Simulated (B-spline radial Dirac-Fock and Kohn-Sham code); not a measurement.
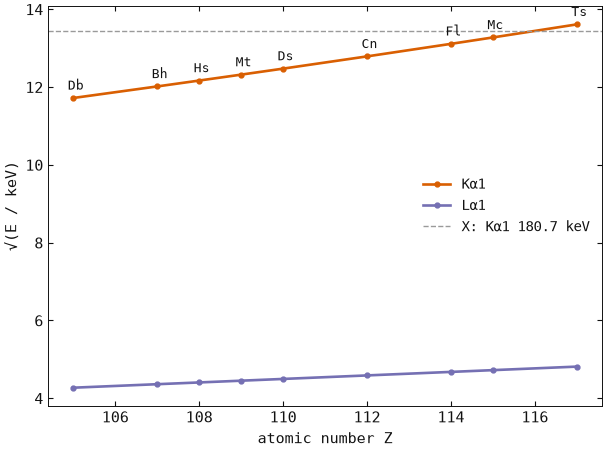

A Moseley plot: square roots of X-ray line energies of free neutral atoms against atomic number. Computed with a B-spline radial code: Dirac–Fock ΔSCF (average of configuration, Fermi nucleus, Breit and QED terms, no correlation).

The dashed line marks the Kα1 energy of an element X that is left out of the plot. Which element is it?

Answer. Livermorium, Z = 116: Kα1 = 180.7 keV falls between Mc (176.2 keV) and Ts (185.3 keV), and √E is nearly linear in Z.
